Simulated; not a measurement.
**B3LYP/cc-pVDZ run of C4H10 (isobutane)**

What is the electronic atomisation energy of C4H10 (isobutane) at B3LYP/cc-pVDZ? 

The results are computed with an electronic-structure code.

19 further runs of the same task are left out: 19 set aside as unsound or not needed. Runs told in other sessions of the task aren't counted.

### 1 Starting point

C4H10 has 14 atoms, charge 0, and is taken as a singlet. As SMILES, `CC(C)C`. The shape is that of a PBE0-D4/def2-TZVP optimisation.

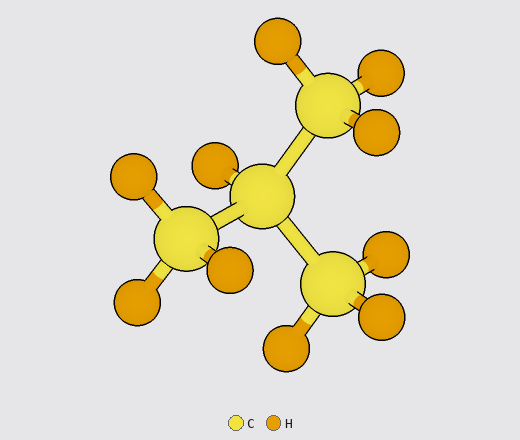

Viewed from a chosen angle; carbon yellow, hydrogen amber.

### 2 A single-point energy at B3LYP/cc-pVDZ

The input, input.yaml:

```yaml
crystal:
  periodic: [false, false, false]
  atoms:
    - {symbol: C, position_ang: [-0.528370, 1.080000, -0.808920]}
    - {symbol: C, position_ang: [-0.330970, -0.011520, 0.232700]}
    - {symbol: C, position_ang: [0.860230, 0.298630, 1.127250]}
    - {symbol: C, position_ang: [-0.175300, -1.373170, -0.428410]}
    - {symbol: H, position_ang: [-1.399880, 0.879150, -1.437500]}
    - {symbol: H, position_ang: [-0.669220, 2.057790, -0.340860]}
    - {symbol: H, position_ang: [0.345540, 1.148760, -1.465090]}
    - {symbol: H, position_ang: [-1.228540, -0.042820, 0.863800]}
    - {symbol: H, position_ang: [1.782960, 0.340450, 0.539160]}
    - {symbol: H, position_ang: [0.991830, -0.466790, 1.896530]}
    - {symbol: H, position_ang: [0.742690, 1.262900, 1.628620]}
    - {symbol: H, position_ang: [-0.061790, -2.167040, 0.314470]}
    - {symbol: H, position_ang: [0.711290, -1.390300, -1.070820]}
    - {symbol: H, position_ang: [-1.040470, -1.616040, -1.050900]}
basis:
  gaussian:
    orbitals: cc-pVDZ
hamiltonian:
  xc: {name: B3LYP}
accuracy: high
output:
  orbitals: {seedname: orbitals}
```

On the command line:

```console
$ dft run input.yaml --threads 1 --pin off --max-ram 3480MiB --events-out events.jsonl --progress --plain --runs-dir runs
```

The log of the run:

```text
Warning: RAYON_NUM_THREADS=1 ignored (pool sized by the plan → 1); use --threads N
Functional definition: B3LYP
  name "B3LYP"
  parameter a0 = 0.2
  parameter ax = 0.72
  parameter ac = 0.81
  exchange = (1 - a0 - ax)*slater_x + ax*b88_x + a0*exact_x
  correlation = (1 - ac)*vwn_rpa_c + ac*lyp_c
2675 factors; integrals over basis functions are off by at most 3.5e-9 eV
mean field evaluation 1: about -4301.5388 eV, gradient 6.3e1 eV
mean field evaluation 2: about -4295.7512 eV, gradient 7.8e1 eV
mean field evaluation 4: about -4311.6329 eV, gradient 2.8e0 eV
mean field evaluation 8: about -4311.8792 eV, gradient 8.4e-2 eV
mean field evaluation 16: about -4311.8792 eV, gradient 3.5e-6 eV
mean field -4311.87921438 eV, -158.4586384317 hartree, gradient 4.8e-8 eV, S^2 0.000000; 0 other end points of the search recorded, 0 dependent functions left out
reference -4311.87926046 eV, -158.4586401251 hartree; 17, 17 occupied and 89, 89 virtual orbitals, 2675 factors
Total energy: -4311.87926046 eV, -158.4586401251 hartree
```

It took 9.9 s on 1 thread of Arm Neoverse V2, shared host; peak memory 0.4 GiB.

### 3 The C atom

The input, run.yaml:

```yaml
crystal:
  periodic: [false, false, false]
  atoms:
    - {symbol: C, position_ang: [0.000000, 0.000000, 0.000000]}
basis:
  gaussian:
    orbitals: cc-pVDZ
magnetization:
  spin_polarized: true
  initial_magnetization: 2
hamiltonian:
  xc: {name: B3LYP}
accuracy: high
```

Run the same way, it converges to -37.85197 Eh (log not shown).

### 4 The H atom, same level

The input, job.yaml:

```yaml
crystal:
  periodic: [false, false, false]
  atoms:
    - {symbol: H, position_ang: [0.000000, 0.000000, 0.000000]}
basis:
  gaussian:
    orbitals: cc-pVDZ
hamiltonian:
  xc: {name: B3LYP}
magnetization:
  spin_polarized: true
  initial_magnetization: 1
total_charge: 0
accuracy: high
```

Run the same way, it converges to -0.50126 Eh (log not shown).

### 5 What came out

At B3LYP/cc-pVDZ:

| quantity | value |
| --- | --- |
| molecule: total energy | -158.45864 Eh |
| molecule: HOMO energy | -8.70 eV |
| molecule: LUMO energy | 1.52 eV |
| molecule: HOMO–LUMO gap | 10.22 eV |
| C atom: total energy | -37.85197 Eh |
| C atom: ⟨S²⟩ | 2.002 |
| H atom: total energy | -0.50126 Eh |
| H atom: ⟨S²⟩ | 0.750 |
| electronic atomisation energy | 55.461 eV |

What this shows: Taking the molecule apart into free atoms costs 55.46 eV (5351 kJ/mol), before zero-point energy and without spin-orbit coupling.
